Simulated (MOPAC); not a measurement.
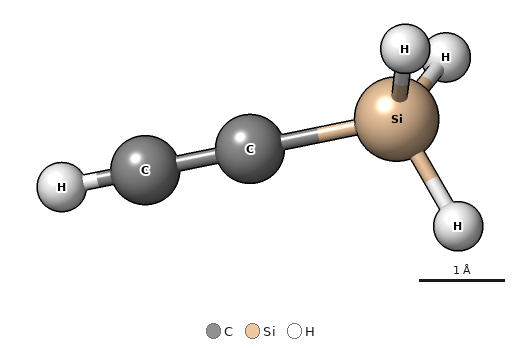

Figure 1. The input geometry (ball-and-stick view, seen at a tilt). Bond lengths as drawn: C–C 1.29 Å, C–H 1.03 Å, C–Si 1.81 Å and H–Si 1.48 Å.

# Frequency calculation, with input and output: C$_{2}$H$_{4}$Si (part 1 of 2)

C$_{2}$H$_{4}$Si, SMILES C#C[SiH3], computed with PM6, closed shell (MOPAC 23.2.5).

The geometry was optimised with PM6.

Input file (run.mop):
```
pm6 force thermo(200,600,200) aux(precision=9) threads=1
C2H4Si
C#C[SiH3]
C     -0.594454 +1    -1.923750 +1     0.170926 +1
C     -0.205767 +1    -0.700382 +1     0.055159 +1
Si     0.336997 +1     1.013777 +1    -0.108768 +1
H     -0.904701 +1    -2.899749 +1     0.263259 +1
H     -0.084630 +1     1.536549 +1    -1.428069 +1
H     -0.274957 +1     1.827044 +1     0.966214 +1
H      1.812020 +1     1.074363 +1     0.001611 +1
```

Run as:
```bash
mopac run.mop
```

Log:
```
MOPAC v23.2.5
PM6 CALCULATION RESULTS

 *  PM6        - The PM6 Hamiltonian to be used
 *  FORCE      - FORCE CALCULATION SPECIFIED
 *  THREADS=1  - MULTI-THREADING NOT USED
 *  AUX        - OUTPUT AUXILIARY INFORMATION
 *  THERMO     - THERMODYNAMIC QUANTITIES TO BE CALCULATED
pm6 force thermo(200,600,200) aux(precision=9) threads=1
 C2H4Si
 C#C[SiH3]
   ATOM   CHEMICAL          X               Y               Z
  NUMBER   SYMBOL      (ANGSTROMS)     (ANGSTROMS)     (ANGSTROMS)

     1       C         -0.59445400  *  -1.92375000  *   0.17092600  *
     2       C         -0.20576700  *  -0.70038200  *   0.05515900  *
     3      Si          0.33699700  *   1.01377700  *  -0.10876800  *
     4       H         -0.90470100  *  -2.89974900  *   0.26325900  *
     5       H         -0.08463000  *   1.53654900  *  -1.42806900  *
     6       H         -0.27495700  *   1.82704400  *   0.96621400  *
     7       H          1.81202000  *   1.07436300  *   0.00161100  *

          CARTESIAN COORDINATES

    NO.       ATOM           X           Y           Z

     1         C         -0.5945     -1.9238      0.1709
     2         C         -0.2058     -0.7004      0.0552
     3        Si          0.3370      1.0138     -0.1088
     4         H         -0.9047     -2.8997      0.2633
     5         H         -0.0846      1.5365     -1.4281
     6         H         -0.2750      1.8270      0.9662
     7         H          1.8120      1.0744      0.0016

           Empirical Formula: C2 H4 Si  =     7 atoms

      MOLECULAR POINT GROUP   :   C3v

      RHF CALCULATION, NO. OF DOUBLY OCCUPIED LEVELS = 8

          HEAT OF FORMATION =      46.110384 KCALS/MOLE

          CARTESIAN COORDINATE DERIVATIVES

   NUMBER  ATOM         X            Y            Z

     1       C     -0.001169     0.000683    -0.006123
     2       C      0.000876    -0.014508    -0.001627
     3      Si      0.000940    -0.010238    -0.005058
     4       H     -0.001170     0.016307     0.004025
     5       H     -0.019005     0.018357     0.008376
     6       H      0.007466     0.001063    -0.009307
     7       H      0.012061    -0.011664     0.009714

 DIPOLE           X         Y         Z       TOTAL
 POINT-CHG.     0.834     0.003     0.000     0.834
 HYBRID        -1.397    -0.002    -0.000     1.397
 SUM           -0.563     0.001    -0.000     0.563

          GRADIENT NORM =   0.04422

          MOLECULAR WEIGHT =   56.14

          ROTATIONAL CONSTANTS IN CM(-1)

          A =    2.85733851   B =    0.15676097   C =    0.15675886

           PRINCIPAL MOMENTS OF INERTIA IN UNITS OF 10**(-40)*GRAM-CM**2

          A =        9.7968   B =      178.5696   C =      178.5721

          ORIENTATION OF MOLECULE IN FORCE CALCULATION

    NO.       ATOM         X         Y         Z

     1          C      -1.9984   -0.0014   -0.0000
     2          C      -0.7096   -0.0014   -0.0000
     3         Si       1.0959    0.0011   -0.0000
     4          H      -3.0267   -0.0013    0.0001
     5          H       1.5835    1.3014   -0.5129
     6          H       1.5868   -0.2033    1.3816
     7          H       1.5884   -1.0920   -0.8684

    FIRST DERIVATIVES WILL BE USED IN THE CALCULATION OF SECOND DERIVATIVES

          ESTIMATED TIME TO COMPLETE CALCULATION =        0.33 SECONDS

    FOR POINT-GROUP C3v  THERE ARE   6 UNIQUE SYMMETRY FUNCTIONS.

 STEP:   1 TIME =     0.01 SECS, INTEGRAL =      0.01 TIME LEFT: 172799.98
 STEP:   2 TIME =     0.00 SECS, INTEGRAL =      0.01 TIME LEFT: 172799.98
 STEP:   3 TIME =     0.01 SECS, INTEGRAL =      0.02 TIME LEFT: 172799.98
 STEP:   4 TIME =     0.01 SECS, INTEGRAL =      0.02 TIME LEFT: 172799.97
 STEP:   5 TIME =     0.01 SECS, INTEGRAL =      0.03 TIME LEFT: 172799.96
 STEP:   6 TIME =     0.00 SECS, INTEGRAL =      0.03 TIME LEFT: 172799.96
 STEP:   7 TIME =     0.01 SECS, INTEGRAL =      0.04 TIME LEFT: 172799.95
 STEP:   8 TIME =     0.00 SECS, INTEGRAL =      0.04 TIME LEFT: 172799.95
 STEP:   9 TIME =     0.01 SECS, INTEGRAL =      0.05 TIME LEFT: 172799.95
 STEP:  10 TIME =     0.01 SECS, INTEGRAL =      0.05 TIME LEFT: 172799.94
 STEP:  11 TIME =     0.00 SECS, INTEGRAL =      0.05 TIME LEFT: 172799.94
 STEP:  12 TIME =     0.01 SECS, INTEGRAL =      0.06 TIME LEFT: 172799.93
 STEP:  13 TIME =     0.01 SECS, INTEGRAL =      0.07 TIME LEFT: 172799.92
 STEP:  14 TIME =     0.00 SECS, INTEGRAL =      0.07 TIME LEFT: 172799.92
 STEP:  15 TIME =     0.01 SECS, INTEGRAL =      0.08 TIME LEFT: 172799.91
 STEP:  16                       INTEGRAL =      0.08 TIME LEFT: 172799.91
 STEP:  17                       INTEGRAL =      0.08 TIME LEFT: 172799.91
 STEP:  18                       INTEGRAL =      0.08 TIME LEFT: 172799.91
 STEP:  19                       INTEGRAL =      0.08 TIME LEFT: 172799.91
 STEP:  20                       INTEGRAL =      0.08 TIME LEFT: 172799.91
 STEP:  21                       INTEGRAL =      0.08 TIME LEFT: 172799.91

(To convert to Hartree/Bohr^2, multiply by (10^(-21) x N x a0^2)/(4.184 x 627.51) =  0.0642)

           FORCE MATRIX IN MILLIDYNES/ANGSTROM

                  C  1       C  2      Si  3       H  4       H  5       H  6
 ------------------------------------------------------------------------------
     C    1  15.632231
     C    2  11.159979  15.237946
    Si    3   0.412151   3.614146   8.537565
     H    4   4.014099   0.398592   0.138321   4.391390
     H    5   0.025641   0.202882   2.530438   0.017753   2.607181
     H    6   0.025601   0.202489   2.530751   0.017943   0.182771   2.607181
     H    7   0.025633   0.202378   2.530677   0.017478   0.183120   0.182771

                  H  7
 ------------------
     H    7   2.607181

          HEAT OF FORMATION =      46.110384 KCALS/MOLE

          ZERO POINT ENERGY      25.443 KCAL/MOL

           NORMAL COORDINATE ANALYSIS (Total motion = 1 Angstrom)

   Root No.       1         2         3         4         5         6         7         8

                 1 E       1 E       2 E       2 E       1 A1      3 E       3 E       4 E

                 233.1     233.1     630.4     630.4     696.1     817.7     817.7     899.9

   x  C    1   -0.0000    0.0001   -0.0000   -0.0000   -0.1455   -0.0000    0.0001   -0.0000
   y  C    1    0.0016   -0.0809    0.0024    0.0103   -0.0001    0.0210   -0.1089    0.0003
   z  C    1   -0.0803   -0.0016    0.0106   -0.0024   -0.0000   -0.1084   -0.0211    0.0006
   x  C    2    0.0000   -0.0001    0.0000    0.0001   -0.1104    0.0000   -0.0000   -0.0000
   y  C    2   -0.0032    0.1568   -0.0159   -0.0674   -0.0001   -0.0070    0.0362    0.0014
   z  C    2    0.1557    0.0032   -0.0693    0.0154   -0.0000    0.0361    0.0070    0.0025
   x Si    3   -0.0000    0.0000   -0.0000   -0.0000    0.0971    0.0000   -0.0000    0.0000
   y Si    3    0.0003   -0.0140    0.0080    0.0340    0.0001   -0.0007    0.0037   -0.0108
   z Si    3   -0.0140   -0.0003    0.0350   -0.0078    0.0000    0.0036    0.0007   -0.0196
   x  H    4   -0.0000    0.0002   -0.0000   -0.0000   -0.1489    0.0001   -0.0006    0.0000
   y  H    4    0.0048   -0.2375    0.0057    0.0243   -0.0002   -0.1481    0.7677   -0.0054
   z  H    4   -0.2359   -0.0048    0.0250   -0.0056   -0.0000    0.7642    0.1488   -0.0098
   x  H    5   -0.0830    0.1995   -0.0630    0.4007    0.1646   -0.0182    0.0286    0.0151
   y  H    5    0.0016   -0.0913   -0.0159   -0.1088   -0.0204    0.0057   -0.0051    0.1592
   z  H    5   -0.0911   -0.0022   -0.0880    0.0293    0.0081    0.0028    0.0053    0.4228
   x  H    6    0.2130   -0.0272    0.3884   -0.1472    0.1646    0.0337    0.0015    0.0953
   y  H    6    0.0013   -0.0924   -0.0154   -0.0855    0.0034    0.0010    0.0057    0.2801
   z  H    6   -0.0908   -0.0020   -0.1124    0.0291   -0.0218   -0.0079    0.0005   -0.0062
   x  H    7   -0.1300   -0.1720   -0.3254   -0.2532    0.1646   -0.0156   -0.0301   -0.1107
   y  H    7    0.0026   -0.0919   -0.0375   -0.0976    0.0174   -0.0061   -0.0040   -0.1522
   z  H    7   -0.0918   -0.0013   -0.0999    0.0085    0.0137    0.0017   -0.0065    0.1039

   Root No.       9        10        11        12        13        14        15

                 4 E       2 A1      3 A1      4 A1      5 E       5 E       5 A1

                 899.9     905.0    1852.1    2103.1    2124.1    2124.1    2831.4

   x  C    1   -0.0000    0.0146   -0.2364   -0.0018   -0.0000    0.0000   -0.0895
   y  C    1    0.0006    0.0000   -0.0001   -0.0000    0.0000   -0.0000   -0.0001
   z  C    1   -0.0003   -0.0000   -0.0000    0.0000   -0.0000    0.0000   -0.0000
   x  C    2   -0.0000    0.0081    0.3111    0.0034   -0.0000    0.0000    0.0166
   y  C    2    0.0025    0.0000    0.0003   -0.0000    0.0001   -0.0006    0.0000
   z  C    2   -0.0014   -0.0000    0.0000    0.0000   -0.0005   -0.0001   -0.0000
   x Si    3    0.0000   -0.0408   -0.0176   -0.0124   -0.0000    0.0000   -0.0009
   y Si    3   -0.0201   -0.0000   -0.0001   -0.0000    0.0023   -0.0269    0.0000
   z Si    3    0.0111    0.0000   -0.0000   -0.0000   -0.0240   -0.0026    0.0000
   x  H    4    0.0000    0.0128   -0.3543   -0.0046   -0.0000    0.0000    0.8865
   y  H    4   -0.0100    0.0000   -0.0002   -0.0000    0.0000   -0.0001    0.0007
   z  H    4    0.0055   -0.0000   -0.0000    0.0000   -0.0001   -0.0000    0.0000
   x  H    5    0.1221    0.2848   -0.0144    0.1098   -0.0754    0.1641    0.0021
   y  H    5   -0.0776   -0.1089   -0.0211    0.2855   -0.1972    0.4239    0.0005
   z  H    5   -0.0329    0.0431    0.0083   -0.1127    0.0722   -0.1709   -0.0002
   x  H    6   -0.0749    0.2847   -0.0145    0.1101    0.1652   -0.0091    0.0021
   y  H    6    0.3615    0.0175    0.0032   -0.0450   -0.0672   -0.0030   -0.0001
   z  H    6    0.0906   -0.1160   -0.0224    0.3035    0.4537   -0.0259    0.0005
   x  H    7   -0.0477    0.2846   -0.0145    0.1102   -0.0898   -0.1557    0.0021
   y  H    7    0.2490    0.0921    0.0176   -0.2402    0.1980    0.3359   -0.0004
   z  H    7   -0.3516    0.0729    0.0141   -0.1908    0.1508    0.2711   -0.0003

           MASS-WEIGHTED COORDINATE ANALYSIS (NORMAL COORDINATES)

   Root No.       1         2         3         4         5         6         7         8

                 1 E       1 E       2 E       2 E       1 A1      3 E       3 E       4 E

                 233.1     233.1     630.4     630.4     696.1     817.7     817.7     899.9
```

The MOPAC run behind this (7 atoms in its input) took 0.12 s (wall time) on one thread of Arm Neoverse N1. The host was shared with other jobs, which can slow a run.
